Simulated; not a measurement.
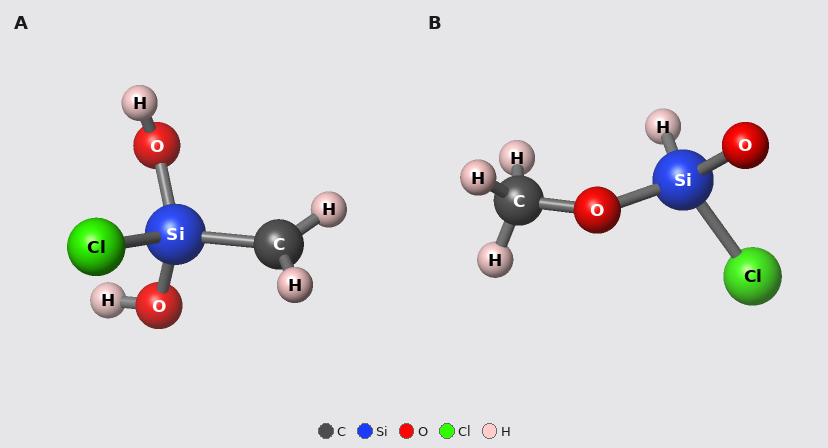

2 stationary structures of one formula. The species is neutral and a spin doublet. Geometries: PBE-D4/def2-SVP. Electronic energies: PBE-D4/def2-SVP, without zero-point energy. No frequency run is at hand to confirm each as a minimum. Each is one conformer, not always the lowest.

> Rank them by energy, lowest first.

A is lowest; B lies 1.604 eV above it. A is `[CH2][Si](O)(O)Cl`, B is `CO[Si@@H]([O])Cl`.

Of two timed runs behind this (inputs of 9 atoms), the shorter took 17 s of wall time and the longer 38 s, on 2 threads of AMD EPYC 7R13. The hosts were shared with other jobs. The program was a development build.
